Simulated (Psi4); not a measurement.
**CH4N (methyl amino radical): UMP2/def2-TZVP**

What is the energy change on altering one bond length of CH4N (methyl amino radical) at UMP2/def2-TZVP? 

The results are computed with Psi4 1.11.

## (1) The molecule

CH4N has 6 atoms, charge 0, and is taken as a doublet. As SMILES, `C[NH]`. Geometry: relaxed at PBE0-D4/def2-TZVP.

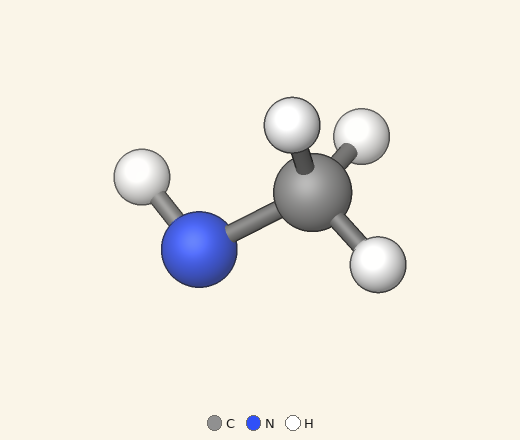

Viewed from a chosen angle; carbon grey, nitrogen blue, hydrogen white.

## (2) A single-point energy at UMP2/def2-TZVP

File ch4n.json:

```json
{
  "schema_name": "qcschema_input",
  "schema_version": 1,
  "molecule": {
    "schema_name": "qcschema_molecule",
    "schema_version": 2,
    "symbols": ["C", "N", "H", "H", "H", "H"],
    "geometry": [-0.12869035, -0.51646215, -0.44843201, -0.53706016, 0.79954312, 1.87536421, -0.50512379, 0.70581271, -2.09003709, -1.34718575, -2.17564169, -0.57390982, 1.8498529, -1.12835547, -0.64666428, 0.66820716, 2.31510348, 1.88349003],
    "molecular_charge": 0,
    "molecular_multiplicity": 2,
    "fix_symmetry": "c1"
  },
  "driver": "energy",
  "model": {
    "method": "mp2",
    "basis": "def2-TZVP"
  },
  "keywords": {
    "reference": "uhf",
    "puream": true,
    "e_convergence": 1e-09,
    "d_convergence": 1e-08,
    "scf_type": "pk",
    "num_frozen_docc": 2,
    "mp2_type": "conv",
    "maxiter": 100
  }
}
```

Command:

```console
$ psi4 --qcschema ch4n.json -n 1 --memory 1600MB
```

stdout:

```text
[...]
  Running in c1 symmetry.
[...]
  Nuclear repulsion =   36.269361590304371
[...]
  Multiplicity = 2
[...]
  Nalpha       = 9
  Nbeta        = 8
[...]
    Number of basis functions: 86
[...]
   @UHF iter   1:   -94.52968825607947   -6.80241e-01   4.20856e-03 ADIIS/DIIS
[...]
   @UHF iter  16:   -94.63234944865400   -1.37845e-11   8.17219e-09 DIIS
[...]
   @S^2 Observed:                7.616567966E-01
[...]
    Orbital Energies [Eh]
    ---------------------
    Alpha Occupied:
       1A    -15.581438     2A    -11.247974     3A     -1.201730
       4A     -0.892778     5A     -0.648394     6A     -0.623675
       7A     -0.565592     8A     -0.454411     9A     -0.447463
    Alpha Virtual:
      10A      0.138751    11A      0.175786    12A      0.224696
      13A      0.230196    14A      0.257616    15A      0.333393
      16A      0.339259    17A      0.447454    18A      0.477403
      19A      0.511580    20A      0.538916    21A      0.582656
      22A      0.635526    23A      0.652094    24A      0.667332
      25A      0.714248    26A      0.742938    27A      0.858376
[...]
  @UHF Final Energy:   -94.63234944865400
   => Energetics <=
    Nuclear Repulsion Energy =             36.2693615903043707
    One-Electron Energy =                -199.1999677218262264
    Two-Electron Energy =                  68.2982566828678728
    Total Energy =                        -94.6323494486539971
  UHF NO Occupations:
  HONO-2 :    7  A 1.9989360
  HONO-1 :    8  A 1.9969134
[...]
 Multipole Moments:
 ------------------------------------------------------------------------------------
     Multipole            Electronic (a.u.)      Nuclear  (a.u.)        Total (a.u.)
 ------------------------------------------------------------------------------------
 L = 1.  Multiply by 2.5417464519 to convert [e a0] to [Debye]
 Dipole X            :         -0.3979765            0.8852400            0.4872635
 Dipole Y            :          0.6069238           -0.4528197            0.1541040
 Dipole Z            :          1.4130569           -1.9943435           -0.5812866
 Magnitude           :                                                    0.7739947
[...]
	SCS-MP2 Total Energy (a.u.)        :   -94.97785537608377
	SOS-MP2 Total Energy (a.u.)        :   -94.95246718633955
	SCSN-MP2 Total Energy (a.u.)       :   -94.76639909050347
[...]
	SOS-PI-MP2 Total Energy (a.u.)     :   -95.00582014262046
[...]
	MP2 Total Energy (a.u.)            :   -94.97527879929127
[...]
```

The result, in JSON:

```text
{
 "driver": "energy",
 "model": {
  "method": "mp2",
  "basis": "def2-TZVP"
 },
 "success": true,
 "return_result": -94.97527879929127,
 "properties": {
  "calcinfo_nbasis": 86,
  "calcinfo_nmo": 86,
  "calcinfo_nalpha": 9,
  "calcinfo_nbeta": 8,
  "calcinfo_natom": 6,
  "nuclear_repulsion_energy": 36.26936159030437,
  "return_energy": -94.97527879929127,
  "scf_one_electron_energy": -199.19996772182623,
  "scf_two_electron_energy": 68.29825668286787,
  "scf_dipole_moment": [0.4872634578995311, 0.15410403794542604, -0.5812866071044749],
  "scf_total_energy": -94.632349448654,
  "scf_iterations": 16,
  "mp2_same_spin_correlation_energy": -0.07616456923265441,
  "mp2_opposite_spin_correlation_energy": -0.26676478140462156,
  "mp2_singles_energy": 0.0,
  "mp2_doubles_energy": -0.342929350637276,
  "mp2_correlation_energy": -0.34292935063727725,
  "mp2_total_energy": -94.97527879929127
 }
}
```

Wall time 3.3 s (1 thread of AMD EPYC 9R45 (Zen 5), shared host); peak memory 0.41 GiB.

## (3) The distorted shape

File calc.in:

```
memory 1600 MB

molecule system {
  0 2
  C      0.091263    -0.790750     0.457673
  N     -0.124837    -0.094350     1.687373
  H     -0.267300     0.373500    -1.106000
  H     -0.553537    -1.668750     0.391273
  H      1.138263    -1.114550     0.352773
  H      0.512963     0.707650     1.691673
  symmetry c1
}

set basis def2-TZVP
set reference uhf
set puream true
set e_convergence 1e-09
set d_convergence 1e-08
set scf_type pk
set num_frozen_docc 2
set mp2_type conv
set maxiter 100

e, wfn = energy('mp2', return_wfn=True)
print_variables()
```

Command:

```console
$ psi4 -i calc.in -o calc.out -n 1
```

calc.out:

```text
[...]
  Running in c1 symmetry.
[...]
  Nuclear repulsion =   34.304649237027739
[...]
  Multiplicity = 2
[...]
  Nalpha       = 9
  Nbeta        = 8
[...]
    Number of basis functions: 86
[...]
   @UHF iter   1:   -94.30560656610184   -7.86708e-01   5.36983e-03 ADIIS/DIIS
[...]
   @UHF iter  18:   -94.53138261127883   -1.10987e-11   8.44861e-09 DIIS
[...]
   @S^2 Observed:                1.254263051E+00
[...]
    Orbital Energies [Eh]
    ---------------------
    Alpha Occupied:
       1A    -15.599744     2A    -11.278128     3A     -1.198005
       4A     -0.848918     5A     -0.647800     6A     -0.577612
       7A     -0.541624     8A     -0.463987     9A     -0.454490
    Alpha Virtual:
      10A      0.122188    11A      0.154415    12A      0.187419
      13A      0.227910    14A      0.257889    15A      0.334280
      16A      0.357342    17A      0.397225    18A      0.439330
      19A      0.486200    20A      0.524595    21A      0.537526
      22A      0.591249    23A      0.650969    24A      0.658314
      25A      0.676902    26A      0.735786    27A      0.877184
[...]
  @UHF Final Energy:   -94.53138261127883
   => Energetics <=
    Nuclear Repulsion Energy =             34.3046492370277392
    One-Electron Energy =                -195.0895775145862672
    Two-Electron Energy =                  66.2535456662796918
    Total Energy =                        -94.5313826112788291
  UHF NO Occupations:
  HONO-2 :    7  A 1.9971160
  HONO-1 :    8  A 1.7141068
[...]
 Multipole Moments:
 ------------------------------------------------------------------------------------
     Multipole            Electronic (a.u.)      Nuclear  (a.u.)        Total (a.u.)
 ------------------------------------------------------------------------------------
 L = 1.  Multiply by 2.5417464519 to convert [e a0] to [Debye]
 Dipole X            :         -0.1790253            0.7558792            0.5768539
 Dipole Y            :         -0.0102080           -0.0327864           -0.0429944
 Dipole Z            :          2.2578926           -2.5584789           -0.3005863
 Magnitude           :                                                    0.6518904
[...]
	SCS-MP2 Total Energy (a.u.)        :   -94.85934002458191
	SOS-MP2 Total Energy (a.u.)        :   -94.83417103723967
	SCSN-MP2 Total Energy (a.u.)       :   -94.66427486444586
[...]
	SOS-PI-MP2 Total Energy (a.u.)     :   -94.88463577489982
[...]
	MP2 Total Energy (a.u.)            :   -94.85921326160626
[...]
```

Wall time 3.3 s (1 thread of AMD EPYC 9R45 (Zen 5), shared host); peak memory 0.41 GiB.

## (4) Summary of results

Level: UMP2/def2-TZVP, 2 core orbitals frozen.

| quantity | value |
| --- | --- |
| first shape: total energy | -94.97528 Eh |
| first shape: HOMO energy (Hartree–Fock orbitals) (highest over α and β) | -11.40 eV |
| first shape: LUMO energy (Hartree–Fock orbitals) (lowest over α and β) | 3.40 eV |
| first shape: correlation energy (2 core orbitals frozen) | -342.9 mEh |
| first shape: ⟨S²⟩ of the reference determinant | 0.762 |
| distorted shape: total energy | -94.85921 Eh |
| distorted shape: HOMO energy (Hartree–Fock orbitals) (highest over α and β) | -11.08 eV |
| distorted shape: LUMO energy (Hartree–Fock orbitals) (lowest over α and β) | 2.08 eV |
| distorted shape: correlation energy (2 core orbitals frozen) | -327.8 mEh |
| distorted shape: ⟨S²⟩ of the reference determinant | 1.254 |
| energy change with the C1–H3 bond stretched from 1.101 to 1.982 Å | 3.158 eV |

What this shows: With the C1–H3 bond stretched from 1.101 to 1.982 Å the energy rises by 3.16 eV (305 kJ/mol). The first shape isn't relaxed at this level, so the change isn't measured from a minimum. ⟨S²⟩ (distorted shape) is 1.25 where a pure doublet has 0.75: the reference is spin-contaminated.
